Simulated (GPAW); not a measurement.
**Co2 Os7 Co2 0001: parallel and opposed starts**

A self-consistent run ends on one state, which hangs on the start. Several orders of Co2 Os7 Co2 0001 are started in GPAW and their energies compared.

Method: PBE; plane waves with GPAW's PAW setups, scalar-relativistic, in GPAW 26.7.0.

### 1. Set-up

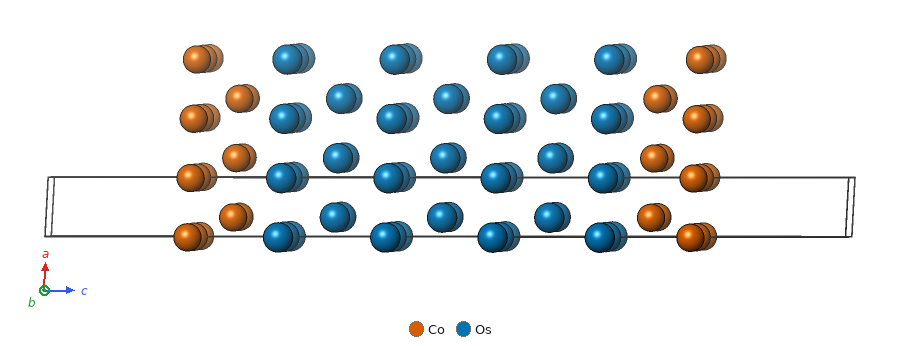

Start, viewed from the side, with the c axis across the page; cobalt orange, osmium blue. 3×2×1 cells are drawn. Some periodic images of atoms are drawn too.

The cell holds 11 atoms: 4 Co and 7 Os. Cell: a = 2.734 Å, b = 2.734 Å, c = 32.283 Å, α = 90.0°, β = 90.0°, γ = 120.0°. ideal sites on the substrate's mesh, layer spacings from atomic volumes, unrelaxed, 12 A of vacuum. Vacuum lies along c.

### 2. Start 1: ferro ++++

The parallel start comes first: it fits the smallest cell, keeps the most symmetry and shows whether parallel moments form.

order1.py

```python
import json
import numpy as np
from ase import Atoms
from ase.parallel import paropen, parprint
from gpaw import GPAW

atoms = Atoms(['Co', 'Co', 'Os', 'Os', 'Os', 'Os', 'Os', 'Os', 'Os', 'Co', 'Co'],
    cell=[[2.734, 0.0, 0.0],
         [-1.367, 2.367713, 0.0],
         [0.0, 0.0, 32.283228]],
    scaled_positions=[[0.0, 0.0, 0.185855],
         [0.333333, 0.666667, 0.23897],
         [0.0, 0.0, 0.299024],
         [0.333333, 0.666667, 0.366016],
         [0.0, 0.0, 0.433008],
         [0.333333, 0.666667, 0.5],
         [0.0, 0.0, 0.566992],
         [0.333333, 0.666667, 0.633984],
         [0.0, 0.0, 0.700976],
         [0.333333, 0.666667, 0.76103],
         [0.0, 0.0, 0.814145]],
    pbc=True,
    magmoms=[1.8, 1.8, 0.0, 0.0, 0.0, 0.0, 0.0, 0.0, 0.0, 1.8, 1.8])
atoms.calc = GPAW(mode={'name': 'pw', 'ecut': 450},
    xc='PBE',
    kpts={'size': (20, 20, 1), 'gamma': True},
    occupations={'name': 'fermi-dirac', 'width': 0.05},
    convergence={'density': 1e-05, 'energy': 1e-05},
    maxiter=200,
    mixer={'name': 'pulay', 'beta': 0.03, 'nmaxold': 8, 'weight': 100},
    symmetry={'tolerance': 1e-4},
    txt='order1.txt')
e = atoms.get_potential_energy(force_consistent=True)
res = {'free_energy': e, 'energy_sigma0': atoms.get_potential_energy(), 'fermi_energy': atoms.calc.get_fermi_level()}
res['moments'] = atoms.get_magnetic_moments().tolist()
res['total'] = atoms.get_magnetic_moment()
parprint('site moments (muB):', np.round(res['moments'], 3))
parprint(f"total moment: {res['total']:.3f} muB")
parprint(f'free energy: {e:.6f} eV')
atoms.calc.write('order1.gpw')
with paropen('results.json', 'w') as f:
    json.dump(res, f)
```

Command:

```console
> OMP_NUM_THREADS=1 mpirun -n 4 gpaw python order1.py > order1.log
```

Numbers of over 12 decimals in the logs are rounded to 6 here.

The log of the run:

```text
site moments (muB): [ 1.854  1.39  -0.041 -0.028  0.016 -0.013  0.016 -0.028 -0.041  1.39
  1.854]
total moment: 6.240 muB
free energy: -107.882104 eV

--- order1.txt ---
Input parameters:
  mode=PW(ecut=450),
  convergence={'density': 1e-05, 'energy': 1e-05},
  kpts=MonkhorstPack(size=(20, 20, 1), gamma=True),
  maxiter=200,
  mixer=Pulay(name='pulay', nmaxold=8, beta=0.03, weight=100, sigma=0.015, g_ss=None),
  occupations=Occupations(name='fermi-dirac', width=0.05),
  symmetry=Symmetry(tolerance=0.0001),
  xc=XC(name='PBE')

Diagonalizing LCAO Hamiltonian
Converting LCAO to pw mode

       Co

        Co

       Os

        Os

       Os

        Os

       Os
        Os

       Os
        Co

       Co

Atoms  # Å, Bohr magnetons
|    | symbol |         x |        y |         z |    initial magnetic moments |
|----|--------|-----------|----------|-----------|-----------------------------|
|  0 |     Co |  0.000000 | 0.000000 |  5.999999 | ( 0.0000,  0.0000,  1.8000) |
|  1 |     Co | -0.000001 | 1.578476 |  7.714723 | ( 0.0000,  0.0000,  1.8000) |
|  2 |     Os |  0.000000 | 0.000000 |  9.653460 | ( 0.0000,  0.0000,  0.0000) |
|  3 |     Os | -0.000001 | 1.578476 | 11.816178 | ( 0.0000,  0.0000,  0.0000) |
|  4 |     Os |  0.000000 | 0.000000 | 13.978896 | ( 0.0000,  0.0000,  0.0000) |
|  5 |     Os | -0.000001 | 1.578476 | 16.141614 | ( 0.0000,  0.0000,  0.0000) |
|  6 |     Os |  0.000000 | 0.000000 | 18.304332 | ( 0.0000,  0.0000,  0.0000) |
|  7 |     Os | -0.000001 | 1.578476 | 20.467050 | ( 0.0000,  0.0000,  0.0000) |
|  8 |     Os |  0.000000 | 0.000000 | 22.629768 | ( 0.0000,  0.0000,  0.0000) |
|  9 |     Co | -0.000001 | 1.578476 | 24.568505 | ( 0.0000,  0.0000,  1.8000) |
| 10 |     Co |  0.000000 | 0.000000 | 26.283229 | ( 0.0000,  0.0000,  1.8000) |

Unit cell  # Å
| periodic |         x |        y |         z |   lengths |     angles |
|----------|-----------|----------|-----------|-----------|------------|
|      yes |  2.734000 | 0.000000 |  0.000000 |  2.734000 |  90.000000 |
|      yes | -1.367000 | 2.367713 |  0.000000 |  2.734000 |  90.000000 |
|      yes |  0.000000 | 0.000000 | 32.283228 | 32.283228 | 120.000005 |

Number of symmetries: 12

BZ-sampling:
  Number of BZ points: 400
  Number of IBZ points: 44

  Monkhorst-Pack size: [20, 20, 1]
  Monkhorst-Pack shift: [0.025, 0.025, 0.0]

K-points  # in reciprocal-cell coordinates
|     |                                coordinates |     weight |
|-----|--------------------------------------------|------------|
|   0 | ( -0.00000000,  -0.00000000,   0.00000000) | 0.00250000 |
|   1 | (  0.05000000,  -0.00000000,   0.00000000) | 0.01500000 |
|   2 | (  0.10000000,  -0.05000000,   0.00000000) | 0.01500000 |
|   3 | (  0.10000000,  -0.00000000,   0.00000000) | 0.01500000 |
|   4 | (  0.15000000,  -0.05000000,   0.00000000) | 0.03000000 |
|   5 | (  0.15000000,  -0.00000000,   0.00000000) | 0.01500000 |
|   6 | (  0.20000000,  -0.10000000,   0.00000000) | 0.01500000 |
|   7 | (  0.20000000,  -0.05000000,   0.00000000) | 0.03000000 |
|   8 | (  0.20000000,  -0.00000000,   0.00000000) | 0.01500000 |
|   9 | (  0.25000000,  -0.10000000,   0.00000000) | 0.03000000 |
| ... |                                            |            |
|  43 | (  0.50000000,   0.50000000,   0.00000000) | 0.00750000 |

Plane wave coefficients: 4569
Cutoff: 450.000000 eV

Spin-components: 2 (collinear spins)
Bands:           89
Projectors:      66
Spin-degeneracy: 1
Datatype:        complex128

Parallelization:
  kpt:    4
  domain: 1
  band:   1

Density:
  Valence electrons: 134.0
  Components: 2
  Grid points: [ 14  14 160]
  Charge: 0.0  # |e|

Potential:
  Grid points: [ 14  14 160]

species:
  Co:
    name:    Cobalt
    Z:       27.0
    valence: 9
    core:    18
    charge:  0.0  # [|e|]
    compensation charges:
      type: gauss
      rc: 0.32  # [Å]
      lmax: 2
    cutoffs:
      filter: 1.87  # [Å]
      core: 2.55  # [Å]
    projectors
    | kind |    occ | energy [eV] | rcut [Å] |
    |------|--------|-------------|----------|
    |   4s |  2.000 |      -5.469 |    1.005 |
    |   4p |  0.000 |      -1.277 |    1.058 |
    |   3d |  7.000 |      -8.205 |    1.005 |
    |    s |        |      21.742 |    1.005 |
    |    p |        |      25.934 |    1.058 |
    |    d |        |      19.007 |    1.005 |

    Using partial waves for Co as LCAO basis

  Os:
    name:    Osmium
    Z:       76.0
    valence: 14
    core:    62
    charge:  0.0  # [|e|]
    compensation charges:
      type: gauss
      rc: 0.39  # [Å]
      lmax: 2
    cutoffs:
      filter: 2.36  # [Å]
      core: 2.55  # [Å]
    projectors
    | kind |    occ | energy [eV] | rcut [Å] |
    |------|--------|-------------|----------|
    |   6s |  2.000 |      -6.125 |    1.349 |
    |   5p |  6.000 |     -50.878 |    1.397 |
    |   6p |  0.000 |      -1.276 |    1.397 |
    |   5d |  6.000 |      -6.274 |    1.244 |
    |    s |        |      21.086 |    1.349 |
    |    d |        |      20.938 |    1.244 |

    Using partial waves for Os as LCAO basis

Reference energy: -3434078.538893  # eV

eigensolver:
  PPCG
  Converge bands: occupied
  niter=2

density mixing:
  Pulay-Mixer
  Linear mixing parameters: 0.03
  Old densities: 8
  Fourier metric: weight=100, sigma=0.015

occupation numbers:
  Fermi-Dirac:
    width: 0.0500  # eV

poisson solver:
  ecut: 3600.000000  # eV

xc functional:
  name: PBE with 2 nearest neighbor stencil

convergence criteria:
- Maximum integral of absolute [dens]ity change: 1e-05 electrons / valence electron
- Maximum [total energy] change in last 3 cyles: 1e-05 eV / valence electron
- Maximum integral of absolute [eigenst]ate change: 4e-08 eV^2 / valence electron
maximum number of iterations: 200

SCF iterations
|iter     |      energy | eigst |  dens |  magmom |
|---------|-------------|-------|-------|---------|
|iter:   1|       0s | -127.704269 | +0.54 |       |  +7.2065|
|iter:   2|      19s | -334.702439 | +0.84 | -0.72 |  +7.0170|
|iter:   3|      38s | -111.048969 | -0.02 | -0.40 |  +6.9985|
|iter:   4|      57s | -110.175946 | -1.13 | -1.15 |  +6.9905|
|iter:   5|      76s | -109.386242 | -1.84 | -1.18 |  +6.9496|
|iter:   6|      95s | -108.310575 | -1.54 | -1.21 |  +6.8125|
|iter:   7|     114s | -108.935984 | -1.77 | -1.32 |  +6.7513|
|iter:   8|     133s | -107.893392 | -1.74 | -1.31 |  +6.6491|
|iter:   9|     150s | -107.836324 | -2.56 | -1.49 |  +6.6339|
|iter:  10|     169s | -107.699178 | -1.80 | -1.51 |  +6.4677|
[... 43 iterations left out ...]
|iter:  54|     842s | -107.847262c| -8.89c| -4.74 |  +6.2403|
|iter:  55|     850s | -107.847262c| -8.06c| -4.74 |  +6.2404|
|iter:  56|     859s | -107.847262c| -8.45c| -4.78 |  +6.2404|
|iter:  57|     868s | -107.847262c| -8.08c| -4.77 |  +6.2404|
|iter:  58|     877s | -107.847262c| -8.73c| -4.75 |  +6.2404|
|iter:  59|     886s | -107.847262c| -8.81c| -4.76 |  +6.2404|
|iter:  60|     895s | -107.847262c| -8.31c| -4.79 |  +6.2404|
|iter:  61|     904s | -107.847261c| -8.52c| -4.87 |  +6.2403|
|iter:  62|     913s | -107.847261c| -8.07c| -4.92 |  +6.2403|
|iter:  63|     922s | -107.847261c| -8.36c| -5.08c|  +6.2402|

Converged in 63 steps
Energy contributions relative to reference atoms: (reference = -3434078.538893)

Energy contributions:
  Kinetic:          63.623870
  Coulomb:         -63.089123
  Zero:             -0.487721
  External:          0.000000
  Xc:             -107.859445
  Entropy:          -0.069685
  Spinorbit:         0.000000
  ----------------------------
  Free energy:    -107.882104
  Extrapolated:   -107.847261

dipole moment: (-42.004973, -37.874299, -0.000072)  # |e|*Ang

Total magnetic moment: (0.000000, 0.000000, 6.240218)

Local magnetic moments
|        x |        y |         z |
|----------|----------|-----------|
| 0.000000 | 0.000000 |  1.854214 |  # Co   0
| 0.000000 | 0.000000 |  1.389718 |  # Co   1
| 0.000000 | 0.000000 | -0.040664 |  # Os   2
| 0.000000 | 0.000000 | -0.028006 |  # Os   3
| 0.000000 | 0.000000 |  0.015510 |  # Os   4
| 0.000000 | 0.000000 | -0.012669 |  # Os   5
| 0.000000 | 0.000000 |  0.015510 |  # Os   6
| 0.000000 | 0.000000 | -0.028006 |  # Os   7
| 0.000000 | 0.000000 | -0.040664 |  # Os   8
| 0.000000 | 0.000000 |  1.389718 |  # Co   9
| 0.000000 | 0.000000 |  1.854214 |  # Co  10

Fermi level: 8.270
Eigenvalues  # (at kpt = [-0.000, -0.000, 0.000])
| band index |      eig [eV] | occ [0-1] |      eig [eV] | occ [0-1] |
|------------|---------------|-----------|---------------|-----------|
|          0 |       -38.426 |     1.000 |       -38.427 |     1.000 |
|        ... |               |           |               |           |
|         65 |         6.478 |     1.000 |         7.801 |     1.000 |
|         66 |         6.758 |     1.000 |         8.025 |     0.993 |
|         67 |         7.026 |     1.000 |         8.025 |     0.993 |
|         68 |         7.026 |     1.000 |         8.048 |     0.988 |
|         69 |         7.322 |     1.000 |         8.050 |     0.988 |
|         70 |         7.322 |     1.000 |         8.331 |     0.228 |
|         71 |         7.467 |     1.000 |         8.331 |     0.228 |
|         72 |         7.467 |     1.000 |         8.732 |     0.000 |
|         73 |         7.632 |     1.000 |         8.732 |     0.000 |
|         74 |         7.891 |     0.999 |         9.017 |     0.000 |
|         75 |         7.891 |     0.999 |         9.017 |     0.000 |
|         76 |         8.564 |     0.003 |         9.108 |     0.000 |
|         77 |         8.564 |     0.003 |         9.108 |     0.000 |
|         78 |         9.196 |     0.000 |         9.385 |     0.000 |
|         79 |         9.196 |     0.000 |         9.385 |     0.000 |
|         80 |         9.249 |     0.000 |         9.387 |     0.000 |
|        ... |               |           |               |           |
|         88 |        12.439 |     0.000 |        12.445 |     0.000 |

No gap
No difference between direct/indirect transitions
```

Elapsed: 16 min, on 4 MPI ranks of Arm Neoverse V1, shared host; peak memory 1.6 GiB.

Spin moment in the augmentation sphere by atom:

```
atom  spin moment in the augmentation sphere (μB)
 Co1                                         1.85
 Co2                                         1.39
 Os3                                        -0.04
 Os4                                        -0.03
 Os5                                         0.02
 Os6                                        -0.01
 Os7                                         0.02
 Os8                                        -0.03
 Os9                                        -0.04
Co10                                         1.39
Co11                                         1.85
```

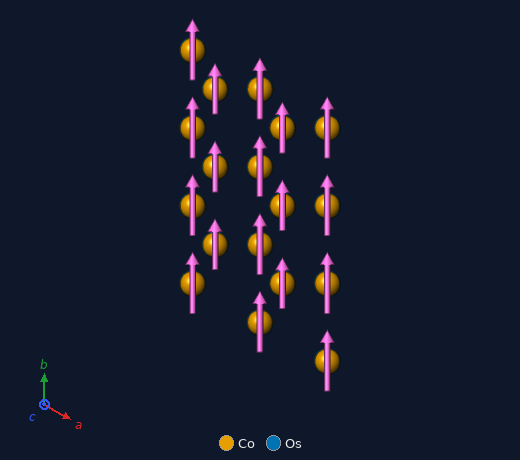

Spin moment in the augmentation sphere as arrows, the longest 1.85 μB. Up and down stand for the sign. Arrows give size and sign along the axis of quantisation, drawn up and down the page. 2×3×1 cells are drawn. Some periodic images of atoms are drawn too.

This step gave:

* magnetization: 6.240 μB
* final state: ferromagnetic

After 63 cycles the largest moment stands at 1.85 μB.

(Continued in part 2 of 2.)

[Logs and program files are shortened in this print: banners, set-up blocks, solver, clock and traceback lines can be left out without a mark of their own.]

[Logs are printed without paths, hosts, clocks, repeated set-up lines and the standing remarks that a program may print on its own settings, such as how far it seeks lower states.]

[Hosts, paths, dates, database ids (printed as entryN), source tags and the programs' standing remarks are cut or masked in the printed files.]

[Where a cell is said to come from a database of computed structures, the database is the Materials Project.]
